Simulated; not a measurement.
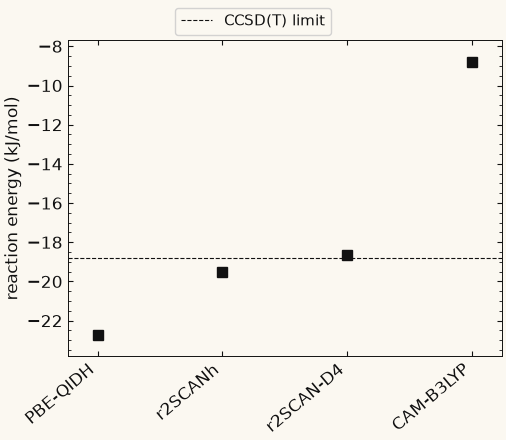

Electronic reaction energy of C₂H₇MgNO (C[N](C)[Mg][OH]) + H₂S (S) → C₂H₇MgNS (C[N](C)[Mg][SH]) + H₂O (O) (SMILES in brackets) at several levels (functionals in def2-TZVPP unless a basis is named), isolated molecules at PBE0-D4 triple-zeta geometries, minima by their frequencies, no zero-point or thermal terms. The line is frozen-core CCSD(T) at the basis limit (MP2 extrapolated from triple and quadruple zeta, plus CCSD(T) less MP2 in a smaller set). PBE-QIDH holds a correlation term that converges slowly with the basis, so part of the distance to the limit is basis error. No dispersion term is added to PBE-QIDH, r2SCANh and CAM-B3LYP.

**Which level comes closest to the line (CCSD(T) limit), and which misses most?**

Closest r2SCAN-D4 (−18.6 kJ/mol), against −18.8 kJ/mol; farthest CAM-B3LYP (−8.8 kJ/mol).

**Give the values.**

| level | kJ/mol | less CCSD(T) limit |
| --- | --- | --- |
| PBE-QIDH | −22.7 | −3.9 |
| r2SCANh | −19.5 | −0.7 |
| r2SCAN-D4 | −18.6 | 0.2 |
| CAM-B3LYP | −8.8 | 10.0 |
| CCSD(T) limit | −18.8 | 0.0 |

Caveats: outer-core shells are correlated without core-valence functions, which makes the correlated values less sure; one conformer of each flexible molecule.
